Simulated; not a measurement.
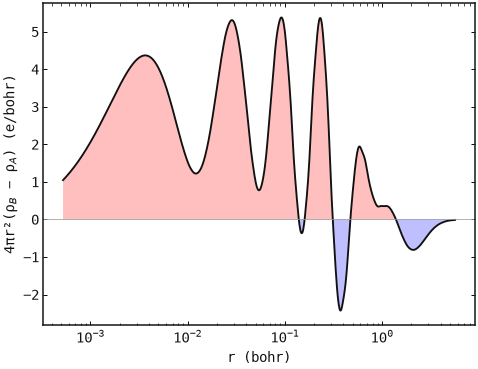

Two nuclei with the same 95 electrons, [Rn] 5f9 (high spin), were computed: Z = 96.25 with 95 electrons; Z = 97.5 with 95 electrons. All numbers are computed, not measured: scalar-relativistic Kohn-Sham, r2SCAN, spin-polarised, spherical densities, finite nucleus (the in-house radial solver).

The plot shows the radial density of run B less that of run A; on the logarithmic r axis, areas aren't charges.

Which run is A and which is B? Where does the charge move?

A is Z = 96.25 with 95 electrons; B is Z = 97.5 with 95 electrons. B holds 1.5 electrons more than A where the difference is positive (most at r = 0.092 bohr) and 1.5 electrons fewer where it is negative (most at r = 0.37 bohr), with no net change. The larger nuclear charge draws every shell in.

Of two timed runs behind this, the shorter needed 0.43 s of wall time and the longer 0.45 s, on one thread (processor not recorded).
